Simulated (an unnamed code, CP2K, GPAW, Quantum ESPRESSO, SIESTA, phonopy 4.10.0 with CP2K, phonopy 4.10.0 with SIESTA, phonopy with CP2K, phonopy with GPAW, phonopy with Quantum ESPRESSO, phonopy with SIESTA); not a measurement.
# InBS3 (Pm-3m): frozen phonons in the unit cell, part 2 of 3

Aim: the zone-centre modes of InBS3 (Pm-3m) from the forces on displaced atoms, in more than one program.

Quantum ESPRESSO 7.5; DFT PBEsol, plane waves, GBRV ultrasoft pseudopotentials (first level; the others are named where they enter).

So far, highest optical zone-centre mode (no LO-TO term) (cm⁻¹): step 5 (force constants by phonopy, Quantum ESPRESSO PBEsol (own …) 264.

The structure was built from a prototype and need not be the compound's stable phase.

## (7) Force constants by phonopy, SIESTA PBEsol TZP

Level of this step: DFT PBEsol, numerical atomic orbitals (TZP), PseudoDojo norm-conserving pseudopotentials converted to PSML (phonopy 4.10.0 with SIESTA).

Input file phonons.py:

```python
import numpy as np
import phonopy

ph = phonopy.load('phonopy_disp.yaml', produce_fc=False, is_nac=False)
f = np.load('forces.npy')
ph.forces = f - f.mean(axis=1, keepdims=True)
ph.produce_force_constants()
ph.symmetrize_force_constants()
ph.run_qpoints([[0, 0, 0]])
print('THz', np.round(ph.qpoints.frequencies[0], 3))
ph.set_irreps([0, 0, 0], degeneracy_tolerance=0.05)
ph.show_irreps()
```

Started as:

```sh
$ python phonons.py
```

The log of the run:

```text
THz [-11.364 -11.364 -11.364  -0.94   -0.94   -0.94   -0.     -0.     -0.
   2.112   2.112   2.112   7.765   7.765   7.765]

-------------------------------
  Irreducible representations
-------------------------------
q-point: [0. 0. 0.]
Point group: m-3m
Point group at q-point: m-3m

Original rotation matrices:

     1         2         3         4         5         6
 --------  --------  --------  --------  --------  --------
  1  0  0  -1  0  0   0 -1  0   0  1  0  -1  0  0   1  0  0
  0  1  0   0 -1  0   1  0  0  -1  0  0   0 -1  0   0  1  0
  0  0  1   0  0 -1   0  0  1   0  0 -1   0  0  1   0  0 -1

     7         8         9        10        11        12
 --------  --------  --------  --------  --------  --------
  0  1  0   0 -1  0   1  0  0  -1  0  0   0 -1  0   0  1  0
 -1  0  0   1  0  0   0 -1  0   0  1  0  -1  0  0   1  0  0
  0  0  1   0  0 -1   0  0 -1   0  0  1   0  0 -1   0  0  1

    13        14        15        16        17        18
 --------  --------  --------  --------  --------  --------
 -1  0  0   1  0  0   0  1  0   0 -1  0   0  0  1   0  0 -1
  0  1  0   0 -1  0   1  0  0  -1  0  0   1  0  0  -1  0  0
  0  0 -1   0  0  1   0  0 -1   0  0  1   0  1  0   0 -1  0

    19        20        21        22        23        24
 --------  --------  --------  --------  --------  --------
  0  0  1   0  0 -1   0  0  1   0  0 -1   0  0  1   0  0 -1
  0 -1  0   0  1  0  -1  0  0   1  0  0   0  1  0   0 -1  0
  1  0  0  -1  0  0   0 -1  0   0  1  0  -1  0  0   1  0  0

    25        26        27        28        29        30
 --------  --------  --------  --------  --------  --------
  0  0 -1   0  0  1   0  0 -1   0  0  1   0  0 -1   0  0  1
  1  0  0  -1  0  0   0 -1  0   0  1  0  -1  0  0   1  0  0
  0 -1  0   0  1  0  -1  0  0   1  0  0   0  1  0   0 -1  0

    31        32        33        34        35        36
 --------  --------  --------  --------  --------  --------
  0  0 -1   0  0  1   0  1  0   0 -1  0   1  0  0  -1  0  0
[...]
37        38        39        40        41        42
 --------  --------  --------  --------  --------  --------
[...]
43        44        45        46        47        48
 --------  --------  --------  --------  --------  --------
[...]
Transformation matrix:

 1.000  0.000  0.000
 0.000  1.000  0.000
 0.000  0.000  1.000

Rotation matrices after transformation matrix:

     E         i        C4        S4       C4^2       sgh
 --------  --------  --------  --------  --------  --------
[...]
C4        S4       C4^2       sgh       C2        sgd
 --------  --------  --------  --------  --------  --------
[...]
C4^2       sgh       C2        sgd       C3        S6
 --------  --------  --------  --------  --------  --------
[...]
C2        sgd       C3        S6        C4        S4
 --------  --------  --------  --------  --------  --------
[...]
C3        S6        C2        sgd       C3        S6
 --------  --------  --------  --------  --------  --------
[...]
C4        S4        C3        S6        C4        S4
 --------  --------  --------  --------  --------  --------
[...]
0  1  0   0 -1  0   0  0  1   0  0 -1   0  0  1   0  0 -1
  1  0  0  -1  0  0   1  0  0  -1  0  0   0 -1  0   0  1  0

    C3        S6        C2        sgd       C3        S6
 --------  --------  --------  --------  --------  --------
  0 -1  0   0  1  0  -1  0  0   1  0  0   0 -1  0   0  1  0
  0  0  1   0  0 -1   0  0  1   0  0 -1   0  0 -1   0  0  1
 -1  0  0   1  0  0   0  1  0   0 -1  0   1  0  0  -1  0  0

    C2        sgd       C3        S6        C4        S4
 --------  --------  --------  --------  --------  --------
 -1  0  0   1  0  0   0  1  0   0 -1  0   1  0  0  -1  0  0
  0  0 -1   0  0  1   0  0 -1   0  0  1   0  0 -1   0  0  1
  0 -1  0   0  1  0  -1  0  0   1  0  0   0  1  0   0 -1  0

Character table:

  1 ( -11.364): T1u
    ( 3,   0.0) ( 3, 180.0) ( 1,   0.0) ( 1, 180.0) ( 1, 180.0) ( 1,   0.0)
    ( 1,   0.0) ( 1, 180.0) ( 1, 180.0) ( 1,   0.0) ( 1, 180.0) ( 1,   0.0)
    ( 1, 180.0) ( 1,   0.0) ( 1, 180.0) ( 1,   0.0) ( 0,   0.0) ( 0,   0.0)
    ( 1, 180.0) ( 1,   0.0) ( 0,   0.0) ( 0,   0.0) ( 1,   0.0) ( 1, 180.0)
    ( 0,   0.0) ( 0,   0.0) ( 1, 180.0) ( 1,   0.0) ( 0,   0.0) ( 0,   0.0)
    ( 1,   0.0) ( 1, 180.0) ( 0,   0.0) ( 0,   0.0) ( 1,   0.0) ( 1, 180.0)
    ( 0,   0.0) ( 0,   0.0) ( 1, 180.0) ( 1,   0.0) ( 0,   0.0) ( 0,   0.0)
    ( 1, 180.0) ( 1,   0.0) ( 0,   0.0) ( 0,   0.0) ( 1,   0.0) ( 1, 180.0)

  4 (  -0.940): T2u
    ( 3,   0.0) ( 3, 180.0) ( 1, 180.0) ( 1,   0.0) ( 1, 180.0) ( 1,   0.0)
    ( 1, 180.0) ( 1,   0.0) ( 1, 180.0) ( 1,   0.0) ( 1,   0.0) ( 1, 180.0)
    ( 1, 180.0) ( 1,   0.0) ( 1,   0.0) ( 1, 180.0) ( 0,   0.0) ( 0,   0.0)
    ( 1,   0.0) ( 1, 180.0) ( 0,   0.0) ( 0,   0.0) ( 1, 180.0) ( 1,   0.0)
    ( 0,   0.0) ( 0,   0.0) ( 1,   0.0) ( 1, 180.0) ( 0,   0.0) ( 0,   0.0)
    ( 1, 180.0) ( 1,   0.0) ( 0,   0.0) ( 0,   0.0) ( 1, 180.0) ( 1,   0.0)
    ( 0,   0.0) ( 0,   0.0) ( 1,   0.0) ( 1, 180.0) ( 0,   0.0) ( 0,   0.0)
    ( 1,   0.0) ( 1, 180.0) ( 0,   0.0) ( 0,   0.0) ( 1, 180.0) ( 1,   0.0)

  7 (  -0.000): T1u
[...]
10 (   2.112): T1u
[...]
13 (   7.765): T1u
    ( 3,   0.0) ( 3, 180.0) ( 1,   0.0) ( 1, 180.0) ( 1, 180.0) ( 1,   0.0)
    ( 1,   0.0) ( 1, 180.0) ( 1, 180.0) ( 1,   0.0) ( 1, 180.0) ( 1,   0.0)
    ( 1, 180.0) ( 1,   0.0) ( 1, 180.0) ( 1,   0.0) ( 0,   0.0) ( 0,   0.0)
    ( 1, 180.0) ( 1,   0.0) ( 0,   0.0) ( 0,   0.0) ( 1,   0.0) ( 1, 180.0)
    ( 0,   0.0) ( 0,   0.0) ( 1, 180.0) ( 1,   0.0) ( 0,   0.0) ( 0,   0.0)
    ( 1,   0.0) ( 1, 180.0) ( 0,   0.0) ( 0,   0.0) ( 1,   0.0) ( 1, 180.0)
    ( 0,   0.0) ( 0,   0.0) ( 1, 180.0) ( 1,   0.0) ( 0,   0.0) ( 0,   0.0)
    ( 1, 180.0) ( 1,   0.0) ( 0,   0.0) ( 0,   0.0) ( 1,   0.0) ( 1, 180.0)
```

Worked out from the results:

```yaml
highest_optical_zone_centre_mode_no_lo_to_term: 259.0 cm⁻¹
lowest_optical_zone_centre_mode: -379.1 cm⁻¹
```

No LO-TO term; unit eigenvectors of the mass-weighted matrix. Modes at Γ, with each element's share of the kinetic energy (negative means imaginary):

| mode | frequency (cm⁻¹) | symmetry | In % | B % | S % |
| --- | --- | --- | --- | --- | --- |
| 1 | -379.1 | T1u | 0 | 85 | 14 |
| 2 | -379.1 | T1u | 0 | 85 | 14 |
| 3 | -379.1 | T1u | 0 | 85 | 14 |
| 4 | -31.4 | T2u | 0 | 0 | 100 |
| 5 | -31.4 | T2u | 0 | 0 | 100 |
| 6 | -31.4 | T2u | 0 | 0 | 100 |
| 7 | 0.0 | T1u | 52 | 5 | 43 |
| 8 | 0.0 | T1u | 52 | 5 | 43 |
| 9 | 0.0 | T1u | 52 | 5 | 43 |
| 10 | 70.5 | T1u | 48 | 7 | 45 |
| 11 | 70.5 | T1u | 48 | 7 | 45 |
| 12 | 70.5 | T1u | 48 | 7 | 45 |
| 13 | 259.0 | T1u | 0 | 2 | 97 |
| 14 | 259.0 | T1u | 0 | 2 | 97 |
| 15 | 259.0 | T1u | 0 | 2 | 97 |

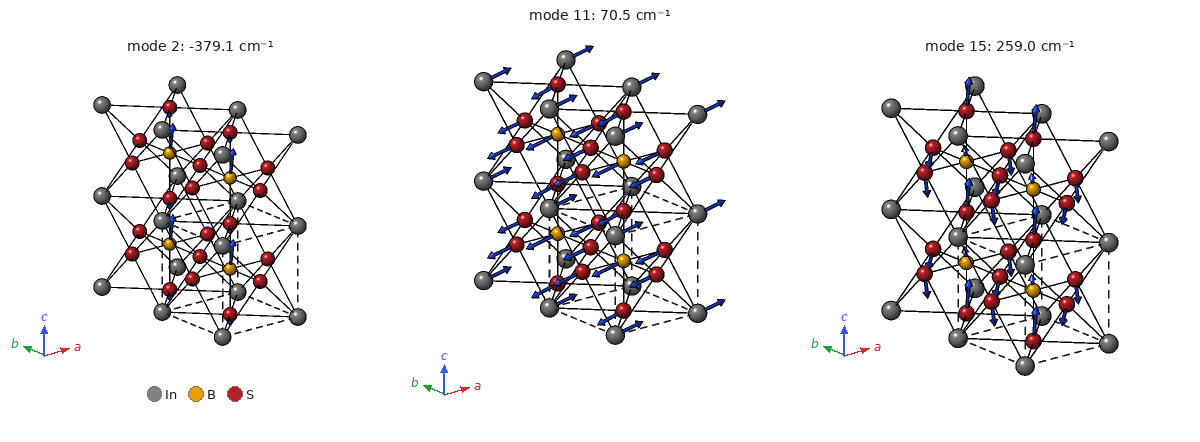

Displacement patterns of modes 2, 11 and 15 at Γ; arrows are exaggerated. 1×2×2 cells are drawn. Some periodic images of atoms are drawn too.

The highest optical mode goes from 264 cm⁻¹ in the first level to 259 cm⁻¹ in the same cell.

## (8) Side by side: Quantum ESPRESSO PBEsol GBRV ultrasoft 40 (own cell) and SIESTA PBEsol TZP

Both runs label their modes, so like is set beside like.

Numbers from this step:

```
root-mean-square difference : 51.68 cm⁻¹
largest difference          : 95.95 cm⁻¹
```

Optical modes, paired by symmetry label. Frequencies side by side, by row:

| q (reciprocal lattice) | mode | Quantum ESPRESSO PBEsol GBRV ultrasoft 40 (own cell) (cm⁻¹) | SIESTA PBEsol TZP (cm⁻¹) |
| --- | --- | --- | --- |
| 0 0 0 | 1 | -415.9 | -379.1 |
| 0 0 0 | 2 | -415.9 | -379.1 |
| 0 0 0 | 3 | -415.9 | -379.1 |
| 0 0 0 | 7 | 60.69 | 70.45 |
| 0 0 0 | 8 | 60.69 | 70.45 |
| 0 0 0 | 9 | 60.69 | 70.45 |
| 0 0 0 | 10 | 64.59 | -31.36 |
| 0 0 0 | 11 | 64.59 | -31.36 |
| 0 0 0 | 12 | 64.59 | -31.36 |
| 0 0 0 | 13 | 263.9 | 259 |
| 0 0 0 | 14 | 263.9 | 259 |
| 0 0 0 | 15 | 263.9 | 259 |

The largest difference on the solved modes is 96.0 cm⁻¹, 23 % of the first level's largest frequency in size, on a mode that goes from 65 to 31i cm⁻¹.

## (9) Displaced cells, CP2K PBEsol DZVP-MOLOPT-SR-GTH

Gaussian orbitals (DZVP-MOLOPT-SR-GTH) carry the states and a plane-wave grid the density; both limit the forces.

This step: DFT PBEsol, Gaussian and plane waves, DZVP-MOLOPT-SR-GTH basis, GTH pseudopotentials (CP2K 2026.2).

Input file forces.py:

```python
import os
import numpy as np
from ase.io import read, write
from ase.units import Rydberg
from ase.calculators.cp2k import CP2K
from glob import glob

INP = '''&FORCE_EVAL
 &DFT
  &XC
   &XC_FUNCTIONAL 
    &PBE
     PARAMETRIZATION PBESOL
    &END
   &END
  &END
  &MGRID
   REL_CUTOFF 60
  &END
  &QS
   EPS_DEFAULT 1E-12
  &END
  &KPOINTS
   SCHEME MONKHORST-PACK 8 8 8
   GAMMA_CENTERED T
  &END
  &SCF
   EPS_SCF 2E-8
   SCF_GUESS ATOMIC
   ADDED_MOS 10
   &DIAGONALIZATION
   &END
   &MIXING
    METHOD BROYDEN_MIXING
    ALPHA 0.2
    NBUFFER 10
   &END
   &SMEAR
    METHOD FERMI_DIRAC
    ELECTRONIC_TEMPERATURE 1160
   &END
  &END
 &END
&END'''

def calculator(label):
    return CP2K(command='mpirun -n 4 cp2k.psmp -s', label=label, xc=None, basis_set='DZVP-MOLOPT-SR-GTH', basis_set_file='BASIS_MOLOPT',
                potential_file='GTH_POTENTIALS', pseudo_potential='GTH-PBE', cutoff=800 * Rydberg, max_scf=200,
                stress_tensor=False, print_level='MEDIUM', inp=INP)

forces = []
for name in sorted(glob('POSCAR-*')):
    atoms = read(name, format='vasp')
    atoms.calc = calculator(name.replace('POSCAR', 'disp'))
    forces.append(atoms.get_forces())
    print(name, 'energy', round(atoms.get_potential_energy(), 6), 'eV  largest force', round(float(abs(forces[-1]).max()), 5), 'eV/A', flush=True)
    atoms.calc.close()
np.save('forces.npy', np.array(forces))
```

Input file POSCAR:

```
In B  S 
 1.0000000000000000
     4.2411209999999979    0.0000000000000000    0.0000000000000000
     0.0000000000000000    4.2411209999999979    0.0000000000000000
     0.0000000000000000    0.0000000000000000    4.2411209999999979
 In  B   S  
   1   1   3
Direct
  0.0000000000000000  0.0000000000000000  0.0000000000000000
  0.5000000000000000  0.5000000000000000  0.5000000000000000
  0.5000000000000000  0.5000000000000000  0.0000000000000000
  0.5000000000000000  0.0000000000000000  0.5000000000000000
  0.0000000000000000  0.5000000000000000  0.5000000000000000
```

Input file displace.py:

```python
import phonopy
from phonopy.interface.calculator import read_crystal_structure, write_supercells_with_displacements

cell, info = read_crystal_structure('POSCAR', interface_mode='vasp')
ph = phonopy.Phonopy(cell, supercell_matrix=[1, 1, 1], primitive_matrix='P')
ph.generate_displacements(distance=0.03)
write_supercells_with_displacements('vasp', ph.supercell, ph.supercells_with_displacements)
ph.save('phonopy_disp.yaml')
print(len(ph.supercells_with_displacements), 'displaced supercells of', len(ph.supercell), 'atoms')
```

Started as:

```sh
$ python displace.py
$ python forces.py
```

The log of the run:

```text
POSCAR-001 energy -2436.47002 eV  largest force 0.02578 eV/A
POSCAR-002 energy -2436.472795 eV  largest force 0.15905 eV/A
POSCAR-003 energy -2436.469565 eV  largest force 0.09163 eV/A
```

Worked out from the results:

```
net force left over, by displaced cell : 5.00e-5, 1.00e-5, 0 eV/Å
```

The largest force components lie between 0.026 and 0.16 eV/Å.

## (10) From forces to phonons, CP2K PBEsol DZVP-MOLOPT-SR-GTH

phonons.py is that of step 7.

Started as:

```sh
$ python phonons.py
```

The log of the run:

```text
THz [-12.03  -12.03  -12.03   -1.472  -1.472  -1.472  -0.     -0.     -0.
   1.982   1.982   1.982   7.987   7.987   7.987]

-------------------------------
  Irreducible representations
-------------------------------
q-point: [0. 0. 0.]
Point group: m-3m
Point group at q-point: m-3m

Original rotation matrices:

     1         2         3         4         5         6
 --------  --------  --------  --------  --------  --------
  1  0  0  -1  0  0   0 -1  0   0  1  0  -1  0  0   1  0  0
  0  1  0   0 -1  0   1  0  0  -1  0  0   0 -1  0   0  1  0
  0  0  1   0  0 -1   0  0  1   0  0 -1   0  0  1   0  0 -1

     7         8         9        10        11        12
 --------  --------  --------  --------  --------  --------
[...]
13        14        15        16        17        18
 --------  --------  --------  --------  --------  --------
[...]
37        38        39        40        41        42
[...]
43        44        45        46        47        48
[...]
Transformation matrix:

 1.000  0.000  0.000
[...]
C2        sgd       C3        S6        C4        S4
[...]
C3        S6        C2        sgd       C3        S6
[...]
C4        S4        C3        S6        C4        S4
[...]
C3        S6        C2        sgd       C3        S6
 --------  --------  --------  --------  --------  --------
[...]
C2        sgd       C3        S6        C4        S4
 --------  --------  --------  --------  --------  --------
[...]
0  0 -1   0  0  1   0  0 -1   0  0  1   0  0 -1   0  0  1
  0 -1  0   0  1  0  -1  0  0   1  0  0   0  1  0   0 -1  0

Character table:

  1 ( -12.030): T1u
    ( 3,   0.0) ( 3, 180.0) ( 1,   0.0) ( 1, 180.0) ( 1, 180.0) ( 1,   0.0)
    ( 1,   0.0) ( 1, 180.0) ( 1, 180.0) ( 1,   0.0) ( 1, 180.0) ( 1,   0.0)
    ( 1, 180.0) ( 1,   0.0) ( 1, 180.0) ( 1,   0.0) ( 0,   0.0) ( 0,   0.0)
[...]
4 (  -1.472): T2u
[...]
7 (  -0.000): T1u
[...]
10 (   1.982): T1u
[...]
13 (   7.987): T1u
[...]
( 0,   0.0) ( 0,   0.0) ( 1, 180.0) ( 1,   0.0) ( 0,   0.0) ( 0,   0.0)
    ( 1, 180.0) ( 1,   0.0) ( 0,   0.0) ( 0,   0.0) ( 1,   0.0) ( 1, 180.0)
```

Numbers from this step:

| Property | Result |
| --- | --- |
| highest optical zone-centre mode (no LO-TO term) | 266.4 cm⁻¹ |
| lowest optical zone-centre mode | -401.3 cm⁻¹ |

No LO-TO term; unit eigenvectors of the mass-weighted matrix. Modes at Γ, with each element's share of the kinetic energy (negative means imaginary):

| mode | frequency (cm⁻¹) | symmetry | In % | B % | S % |
| --- | --- | --- | --- | --- | --- |
| 1 | -401.3 | T1u | 0 | 84 | 15 |
| 2 | -401.3 | T1u | 0 | 84 | 15 |
| 3 | -401.3 | T1u | 0 | 84 | 15 |
| 4 | -49.1 | T2u | 0 | 0 | 100 |
| 5 | -49.1 | T2u | 0 | 0 | 100 |
| 6 | -49.1 | T2u | 0 | 0 | 100 |
| 7 | 0.0 | T1u | 52 | 5 | 43 |
| 8 | 0.0 | T1u | 52 | 5 | 43 |
| 9 | 0.0 | T1u | 52 | 5 | 43 |
| 10 | 66.1 | T1u | 48 | 7 | 44 |
| 11 | 66.1 | T1u | 48 | 7 | 44 |
| 12 | 66.1 | T1u | 48 | 7 | 44 |
| 13 | 266.4 | T1u | 0 | 3 | 97 |
| 14 | 266.4 | T1u | 0 | 3 | 97 |
| 15 | 266.4 | T1u | 0 | 3 | 97 |

The highest optical mode goes from 263.9 cm⁻¹ in the first level to 266.4 cm⁻¹ in the same cell.

## (11) The two compared: Quantum ESPRESSO PBEsol GBRV ultrasoft 40 (own cell) and CP2K PBEsol DZVP-MOLOPT-SR-GTH 800

Numbers from this step:

```
root-mean-square difference : 57.39 cm⁻¹
largest difference          : 113.7 cm⁻¹
```

Optical modes, paired by symmetry label. Frequencies side by side, by row:

| q (reciprocal lattice) | mode | Quantum ESPRESSO PBEsol GBRV ultrasoft 40 (own cell) (cm⁻¹) | CP2K PBEsol DZVP-MOLOPT-SR-GTH 800 (cm⁻¹) |
| --- | --- | --- | --- |
| 0 0 0 | 1 | -415.9 | -401.3 |
| 0 0 0 | 2 | -415.9 | -401.3 |
| 0 0 0 | 3 | -415.9 | -401.3 |
| 0 0 0 | 7 | 60.69 | 66.11 |
| 0 0 0 | 8 | 60.69 | 66.11 |
| 0 0 0 | 9 | 60.69 | 66.11 |
| 0 0 0 | 10 | 64.59 | -49.09 |
| 0 0 0 | 11 | 64.59 | -49.09 |
| 0 0 0 | 12 | 64.59 | -49.09 |
| 0 0 0 | 13 | 263.9 | 266.4 |
| 0 0 0 | 14 | 263.9 | 266.4 |
| 0 0 0 | 15 | 263.9 | 266.4 |

The largest difference on the solved modes is 113.7 cm⁻¹, 27 % of the first level's largest frequency in size, on a mode that goes from 65 to 49i cm⁻¹.

## (12) Forces on displaced atoms, GPAW LDA dzp

Atomic orbitals (dzp) on a grid make a smaller and less complete basis than plane waves.

This step: DFT LDA, scalar-relativistic, numerical atomic orbitals (dzp), GPAW PAW setups (GPAW 26.7.0).

Input file forces.py:

```python
import os
import numpy as np
from ase.io import read, write
from gpaw import GPAW, FermiDirac
from glob import glob
from ase.parallel import parprint, world

def calculator(label):
    return GPAW(mode='lcao', basis='dzp', h=0.14, xc='LDA', kpts={'size': (8, 8, 8), 'gamma': True},
                occupations=FermiDirac(0.1), convergence={'density': 1e-7}, maxiter=200, txt=label + '.txt')

forces = []
for name in sorted(glob('POSCAR-*')):
    atoms = read(name, format='vasp')
    atoms.calc = calculator(name.replace('POSCAR', 'disp'))
    forces.append(atoms.get_forces())
    parprint(name, 'energy', round(atoms.get_potential_energy(), 6), 'eV  largest force', round(float(abs(forces[-1]).max()), 5), 'eV/A', flush=True)
if world.rank == 0:
    np.save('forces.npy', np.array(forces))
```

POSCAR is that of step 9.

displace.py is that of step 9.

Started as:

```sh
$ python displace.py
$ mpirun -n 4 gpaw python forces.py
```

The log of the run:

```text
POSCAR-001 energy -22.59501 eV  largest force 0.03666 eV/A
POSCAR-002 energy -22.598289 eV  largest force 0.17114 eV/A
POSCAR-003 energy -22.593991 eV  largest force 0.09335 eV/A
```

Hardware: 4 MPI ranks.

Numbers from this step:

```yaml
net_force_left_over_by_displaced_cell: 0.00206, 0.00845, 0.00751 eV/Å
```

The largest force components lie between 0.037 and 0.17 eV/Å.

[end of part 2 of 3]

[Host names and launcher messages were left out of these logs when they were recorded.]

[Logs are printed without paths, hosts, clocks, repeated set-up lines and the standing remarks that a program may print on its own settings, such as how far it seeks lower states.]

[Hosts, paths, dates, database ids (printed as entryN), source tags and the programs' standing remarks are cut or masked in the printed files.]
